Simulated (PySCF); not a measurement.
Geometry relaxation of AlH3ClF (part 1 of 2)

- system: AlH3ClF
- method: PBE0-D3(BJ)/def2-TZVPD geometry optimisation, gas phase (PySCF 2.14.0)

The run did not end well.

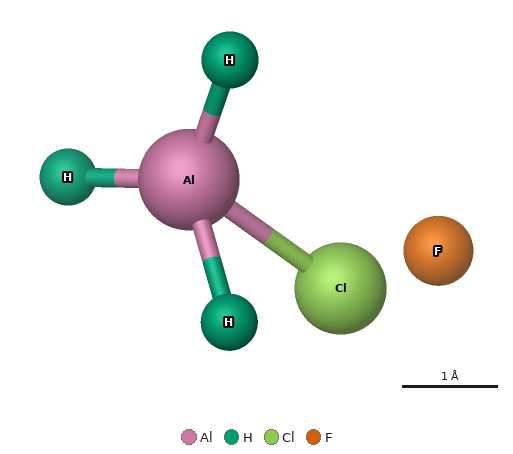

Figure 1. The input geometry (ball-and-stick view, seen at a tilt). Sticks mark near contacts. Bond lengths as drawn: Al–Cl 2.15 Å and Al–H 1.51 to 1.70 Å.

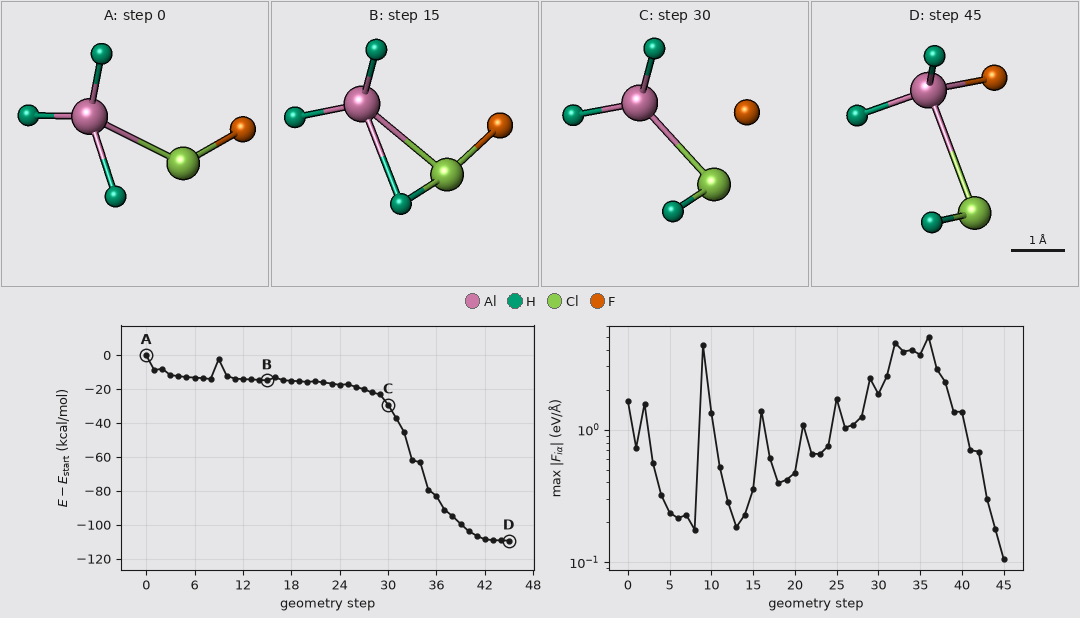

Figure 2. Frames of the relaxation (ball-and-stick view, seen at a tilt) above the curves, on which the letters mark them (steps are counted from 0).

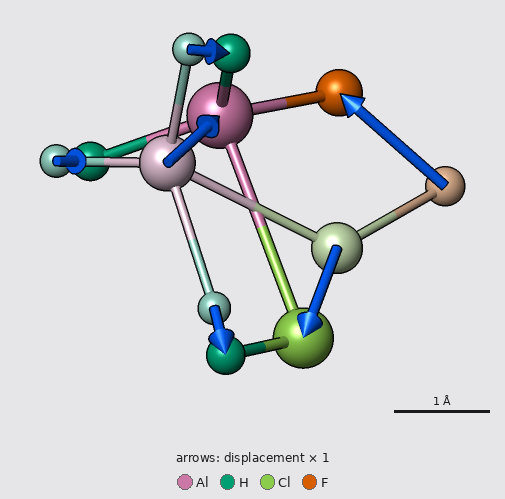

Figure 3. Start (faint) and end (solid) with the displacements as blue arrows, at true length (ball-and-stick view, seen at a tilt). The two geometries are laid on each other by the best rigid fit. The relaxation stopped without meeting its thresholds, so the last structure isn't shown to be converged. After 45 geometry steps the energy has fallen by 109.2 kcal/mol. Largest force component: 1.7 eV/Å at the start, 0.11 eV/Å at the end. F6 moves most after the best rigid fit: 1.51 Å. By element the largest moves are F 1.51 Å, Cl 1.26 Å, Al 1.06 Å, H 0.63 Å. Among the contacts that change: Al1–F6 3.595 → 1.660 Å, Al1–H3 1.695 → 3.030 Å, Cl5–F6 1.828 → 3.148 Å, H3–Cl5 1.968 → 1.282 Å. New bonds form: Al1–F6 (3.59 → 1.66 Å), H3–Cl5 (1.97 → 1.28 Å). Bonds break: Al1–H3 (1.70 → 3.03 Å), Cl5–F6 (1.83 → 3.15 Å). Among the angles that change: H2–Al1–Cl5 115.1° → 95.8°, H4–Al1–Cl5 113.5° → 97.2°, H2–Al1–H4 119.2° → 123.8°. (Atoms are counted from 1 in the order of the input.)

The input and output of the run follow.

The input:
```
{"job": {"xc": "PBE0", "basis": "def2-TZVPD", "d3": "d3bj", "grid": 3, "kind": "geom", "shake": 0.01}, "charge": 0, "multiplicity": 1, "parts": [{"atoms": "0-3", "charge": 0, "multiplicity": 1}, {"atoms": "4-5", "charge": 0, "multiplicity": 1}]}
Al     0.152844     0.141770     0.129752
H      1.512884    -0.499330     0.310808
H     -0.361715     0.524604    -1.439523
H     -0.949103    -0.147505     1.149213
Cl     0.187497     2.187034    -0.541661
F      0.694534     3.686962     0.372186
```

The first line tells a small driver script what to run in PySCF; the rest is the geometry in Å.

Run as:
```bash
OMP_NUM_THREADS=1 python <driver script> task.json out
```

What the program printed:
```
step   0  E = -803.87224768  max force = 0.032197
step   1  E = -803.88620023  max force = 0.014207
step   2  E = -803.88503431  max force = 0.030585
step   3  E = -803.89094764  max force = 0.010948
step   4  E = -803.89191965  max force = 0.006259
step   5  E = -803.89285525  max force = 0.004612
step   6  E = -803.89329479  max force = 0.004196
step   7  E = -803.89382261  max force = 0.004426
step   8  E = -803.89461931  max force = 0.003435
step   9  E = -803.87598183  max force = 0.084429
step  10  E = -803.89170303  max force = 0.026151
step  11  E = -803.89426311  max force = 0.010223
step  12  E = -803.89474285  max force = 0.005520
step  13  E = -803.89504874  max force = 0.003593
step  14  E = -803.89542633  max force = 0.004438
step  15  E = -803.89597009  max force = 0.006891
step  16  E = -803.89316125  max force = 0.027044
step  17  E = -803.89582468  max force = 0.011939
step  18  E = -803.89625878  max force = 0.007692
step  19  E = -803.89674379  max force = 0.008151
step  20  E = -803.89735711  max force = 0.009197
step  21  E = -803.89672141  max force = 0.021216
step  22  E = -803.89790425  max force = 0.012816
step  23  E = -803.89885998  max force = 0.012747
step  24  E = -803.90012551  max force = 0.014652
step  25  E = -803.89950069  max force = 0.033274
step  26  E = -803.90200392  max force = 0.020156
step  27  E = -803.90411421  max force = 0.021179
step  28  E = -803.90726435  max force = 0.024406
step  29  E = -803.90896534  max force = 0.047255
step  30  E = -803.91858609  max force = 0.036062
step  31  E = -803.93104812  max force = 0.048925
step  32  E = -803.94441457  max force = 0.087510
step  33  E = -803.97103776  max force = 0.075381
step  34  E = -803.97266746  max force = 0.077489
step  35  E = -803.99841459  max force = 0.071441
step  36  E = -804.00435890  max force = 0.097707
step  37  E = -804.01719792  max force = 0.055386
step  38  E = -804.02332153  max force = 0.044530
step  39  E = -804.03050662  max force = 0.026580
step  40  E = -804.03739331  max force = 0.026508
step  41  E = -804.04172816  max force = 0.013621
step  42  E = -804.04516072  max force = 0.013303
step  43  E = -804.04583262  max force = 0.005850
step  44  E = -804.04618624  max force = 0.003458
step  45  E = -804.04630628  max force = 0.002060
optimisation not converged
```

Trajectory as extended XYZ (Å, eV, eV/Å), 34 of the 46 frames kept, from step=0 to step=45:
```
6
Properties=species:S:1:pos:R:3:forces:R:3 step=0 energy=-21874.47804
Al    0.1528    0.1418    0.1298   -0.0938  -0.7148   0.7647
H     1.5129   -0.4993    0.3108    0.9572  -0.3917  -0.1612
H    -0.3617    0.5246   -1.4395    0.2624   1.0154   0.2411
H    -0.9491   -0.1475    1.1492   -0.7325  -0.1044   0.3386
Cl    0.1875    2.1870   -0.5417   -0.0162   1.6556  -0.5770
F     0.6945    3.6870    0.3722   -0.3771  -1.4602  -0.6063
6
Properties=species:S:1:pos:R:3:forces:R:3 step=1 energy=-21874.85771
Al    0.1610    0.1347    0.1659    0.0716  -0.2701   0.7305
H     1.5490   -0.5337    0.3056    0.4218  -0.1450  -0.2201
H    -0.3158    0.6919   -1.3793    0.0728   0.6527  -0.1317
H    -0.9861   -0.1723    1.1693   -0.3903  -0.0165   0.0326
Cl    0.1593    2.1780   -0.6115   -0.0491   0.1186  -0.1201
F     0.6695    3.5950    0.3307   -0.1268  -0.3398  -0.2912
6
Properties=species:S:1:pos:R:3:forces:R:3 step=3 energy=-21874.98689
Al    0.1683    0.1326    0.2410    0.1628  -0.2571   0.5630
H     1.5652   -0.5911    0.2385    0.0160   0.0403  -0.1044
H    -0.2444    0.7963   -1.3255   -0.1334   0.2600  -0.2354
H    -1.0473   -0.2164    1.1776   -0.0680   0.0497  -0.0967
Cl    0.1481    2.1553   -0.6056   -0.0038  -0.3305  -0.2830
F     0.6469    3.6169    0.2548    0.0264   0.2375   0.1565
6
Properties=species:S:1:pos:R:3:forces:R:3 step=4 energy=-21875.01334
Al    0.1798    0.1336    0.2795    0.1341  -0.1979   0.2994
H     1.5652   -0.6146    0.2097   -0.0322   0.0606  -0.0213
H    -0.2382    0.8144   -1.3260    0.0070   0.1950  -0.0708
H    -1.0639   -0.2199    1.1785   -0.0076   0.0609  -0.0724
Cl    0.1685    2.1417   -0.6061   -0.2224  -0.3118  -0.3219
F     0.6255    3.6383    0.2451    0.1211   0.1931   0.1870
6
Properties=species:S:1:pos:R:3:forces:R:3 step=5 energy=-21875.03880
Al    0.1943    0.1328    0.3327    0.0804  -0.0029   0.0348
H     1.5711   -0.6145    0.1850   -0.0282   0.0346   0.0495
H    -0.2243    0.8429   -1.3316   -0.0559   0.0377  -0.0338
H    -1.0836   -0.2247    1.1739    0.0185   0.0311  -0.0040
Cl    0.1520    2.1135   -0.6168   -0.0767  -0.2063  -0.2372
F     0.6273    3.6437    0.2377    0.0619   0.1058   0.1907
6
Properties=species:S:1:pos:R:3:forces:R:3 step=7 energy=-21875.06513
Al    0.2156    0.1410    0.3588    0.0490   0.2276   0.0178
H     1.6112   -0.5569    0.2281    0.0067  -0.0546   0.0163
H    -0.2806    0.8596   -1.3917   -0.0327  -0.0154  -0.0918
H    -1.0818   -0.1926    1.1694   -0.0148  -0.0471   0.0161
Cl    0.1221    2.0652   -0.6763   -0.0032  -0.0079   0.0301
F     0.6504    3.5773    0.2926   -0.0049  -0.1026   0.0115
6
Properties=species:S:1:pos:R:3:forces:R:3 step=8 energy=-21875.08680
Al    0.2388    0.1864    0.4014    0.0231   0.1349   0.0669
H     1.6366   -0.5023    0.2539    0.0019  -0.0572   0.0396
H    -0.3183    0.8561   -1.4608   -0.0520   0.1766  -0.0180
H    -1.0815   -0.1669    1.1663    0.0250  -0.0573   0.0433
Cl    0.0809    2.0294   -0.7257    0.0817  -0.0564  -0.1300
F     0.6803    3.4909    0.3456   -0.0797  -0.1406  -0.0018
6
Properties=species:S:1:pos:R:3:forces:R:3 step=10 energy=-21875.00745
Al    0.2425    0.1798    0.4019    0.1210   0.1480   0.3140
H     1.6424   -0.5107    0.2727   -0.0199  -0.0546   0.0090
H    -0.3154    0.9393   -1.4306   -0.6251  -1.3448  -1.2148
H    -1.0778   -0.1785    1.1657    0.0168  -0.0562   0.0015
Cl    0.0794    2.0020   -0.7510    0.3960   1.1605   0.6314
F     0.6657    3.4617    0.3221    0.1112   0.1471   0.2589
6
Properties=species:S:1:pos:R:3:forces:R:3 step=11 energy=-21875.07711
Al    0.2408    0.1845    0.4020    0.0713   0.1393   0.1932
H     1.6393   -0.5058    0.2637   -0.0093  -0.0542   0.0227
H    -0.3167    0.8973   -1.4468   -0.2828  -0.4441  -0.5257
H    -1.0792   -0.1726    1.1664    0.0212  -0.0551   0.0219
Cl    0.0791    2.0160   -0.7391    0.1874   0.4054   0.1602
F     0.6736    3.4742    0.3346    0.0122   0.0087   0.1278
6
Properties=species:S:1:pos:R:3:forces:R:3 step=12 energy=-21875.09017
Al    0.2404    0.1883    0.4006    0.0584   0.1346   0.1475
H     1.6396   -0.5014    0.2643   -0.0089  -0.0517   0.0251
H    -0.3223    0.8792   -1.4569   -0.1523  -0.1209  -0.2838
H    -1.0781   -0.1688    1.1675    0.0204  -0.0519   0.0246
Cl    0.0809    2.0221   -0.7380    0.0965   0.1296   0.0168
F     0.6765    3.4741    0.3434   -0.0142  -0.0398   0.0699
6
Properties=species:S:1:pos:R:3:forces:R:3 step=14 energy=-21875.10877
Al    0.2464    0.2205    0.4049    0.0814   0.0262   0.2041
H     1.6407   -0.4865    0.2884   -0.0133  -0.0133   0.0029
H    -0.3441    0.8695   -1.5013   -0.0149   0.1983  -0.1015
H    -1.0612   -0.1570    1.1824    0.0065  -0.0128   0.0033
Cl    0.0772    2.0221   -0.7651   -0.0888  -0.2282  -0.2077
F     0.6779    3.4249    0.3714    0.0292   0.0298   0.0990
6
Properties=species:S:1:pos:R:3:forces:R:3 step=15 energy=-21875.12356
Al    0.2517    0.2429    0.4089    0.1159  -0.0260   0.3136
H     1.6429   -0.4733    0.3072   -0.0118   0.0031  -0.0182
H    -0.3589    0.8717   -1.5339    0.0266   0.3023  -0.0995
H    -1.0483   -0.1440    1.1951   -0.0064   0.0054  -0.0162
Cl    0.0721    2.0152   -0.7903   -0.1962  -0.3544  -0.3284
F     0.6774    3.3810    0.3938    0.0719   0.0697   0.1486
6
Properties=species:S:1:pos:R:3:forces:R:3 step=16 energy=-21875.04713
Al    0.2552    0.2343    0.4175    0.1945   0.0012   0.5498
H     1.6445   -0.4841    0.3126   -0.0151  -0.0053  -0.0275
H    -0.3410    0.9530   -1.5043   -0.6784  -1.3537  -1.3906
H    -1.0490   -0.1545    1.1960   -0.0051  -0.0053  -0.0300
Cl    0.0607    1.9832   -0.8083    0.3015   1.1228   0.4591
F     0.6664    3.3618    0.3672    0.2026   0.2403   0.4392
```

The PBE0-D3(BJ)/def2-TZVPD geometry optimisation behind this (6 atoms in its input) lasted 9.9 min of wall time on one thread of Arm Neoverse N1, with a peak memory of 0.6 GiB. The host was shared with other jobs.
